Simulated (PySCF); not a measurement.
## Electronic structure of C$_{7}$H$_{12}$Si$_{2}$ in real space

```tsv
atom	x (Å)	y (Å)	z (Å)
C	3.0280	-1.8634	-1.0962
C	2.0843	-1.5058	-0.4527
C	0.9296	-1.0640	0.2982
C	0.0256	-0.1341	-0.5333
C	0.7594	1.1756	-0.8605
Si	0.2799	2.3939	0.5217
C	-1.2277	1.3447	0.9111
C	-1.2095	0.1637	0.2837
Si	-2.5691	-1.1347	0.4233
H	3.8600	-2.1846	-1.6481
H	0.3602	-1.9421	0.6176
H	1.2619	-0.5249	1.1907
H	-0.2477	-0.6655	-1.4526
H	1.8272	0.9943	-0.9696
H	0.4072	1.5536	-1.8214
H	-0.0241	3.7431	0.0390
H	1.2512	2.4642	1.6213
H	-2.0516	1.6253	1.5497
H	-2.1531	-2.2064	1.3368
H	-2.8179	-1.7113	-0.9010
H	-3.7827	-0.5047	0.9420
```

Geometry: GFN2-xTB.

Method: PySCF, PBE0/pcSseg-1, SCF density, gas phase, non-relativistic.

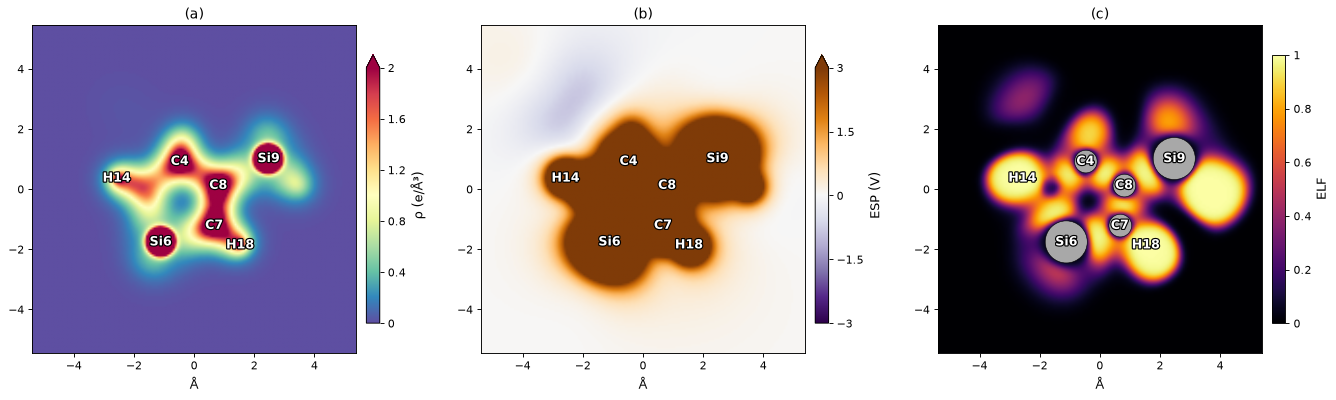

Figure 1. (a) electron density; (b) electrostatic potential; (c) electron localisation function on the plane of atoms C7, C8 and Si9. Grey discs cover the atomic cores in the ELF map.

Question: Read the bonding off the picture.

Answer: Atoms in the plane: C, Si and H.
C–Si (1.88 Å): ρ at the midpoint is about 0.93 e/Å³; the ELF peaks at about 0.95 between the atoms (localised, covalent bonding).
C–C (1.34 Å): the density is about 2.2 e/Å³ at the midpoint; the ELF peaks at about 0.90 between the atoms (a multiple bond).
In this plane, outside the dense part of the molecule, the potential is most negative (−0.9 V) near C1, which lies off the plane.

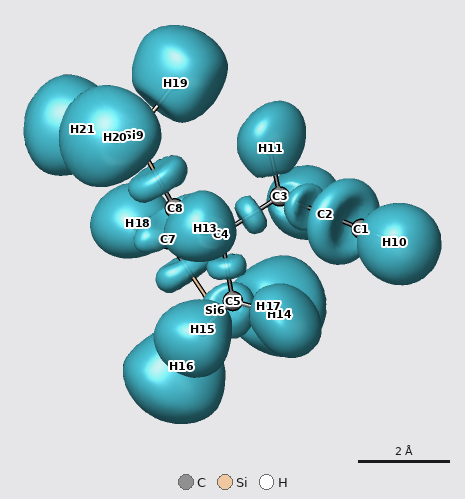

Figure 2. Isosurface of the electron localisation function at 0.8 (cyan), seen at a tilt. Only the valence region is drawn (cores and ρ < 0.01 e/Å³ removed).

Question: Where are the electrons localised?

Answer: At this value the surface marks out six regions between bonded C–C atoms (shared pairs), three regions between bonded C–Si atoms (shared pairs) and twelve regions around hydrogen nuclei. Along the contacts the grid gives the following. C–C (1.20 Å): the ELF peaks at about 0.85 between the atoms; a multiple bond.

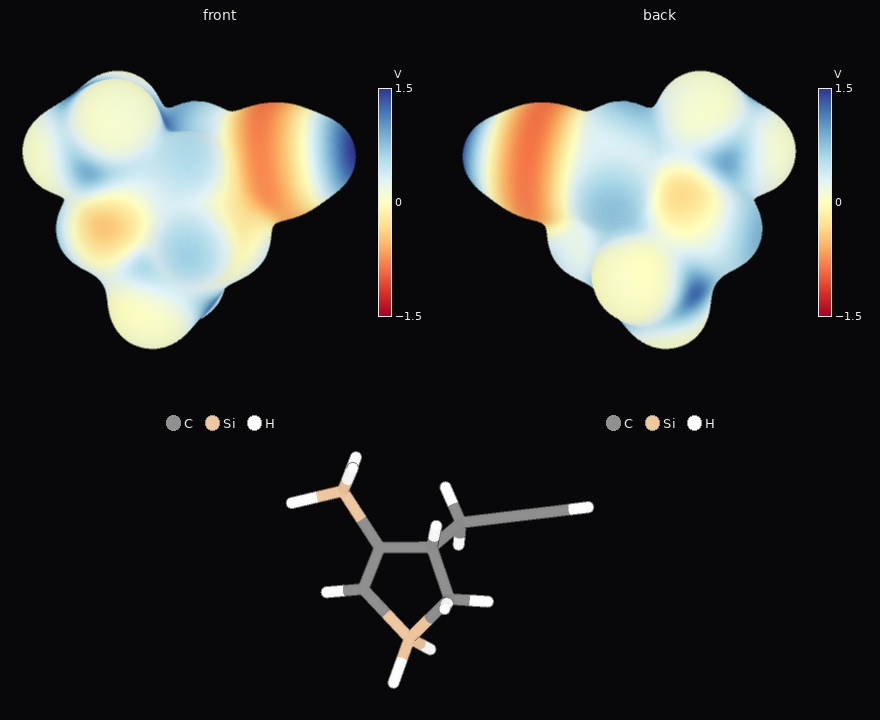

Figure 3. The molecular electrostatic potential painted on the density surface at 0.002 e/bohr³, seen from the front and from behind; red is negative and blue positive. The bare structure is drawn below in the same view.

Question: Describe the electrostatic potential map.

Answer: The most negative region (about −0.9 V) lies over C1 and C2, the most positive (about +1.4 V) over H10.

Question: What dipole moment does the calculation give?

Answer: Its dipole moment is 0.35 D.

Timing: the PBE0/pcSseg-1 NMR shielding run behind this (21 atoms in its input) took 54 s of wall time on one thread of Arm Neoverse V2, with a peak memory of 1.1 GiB. The host was shared with other jobs, which can slow a run.
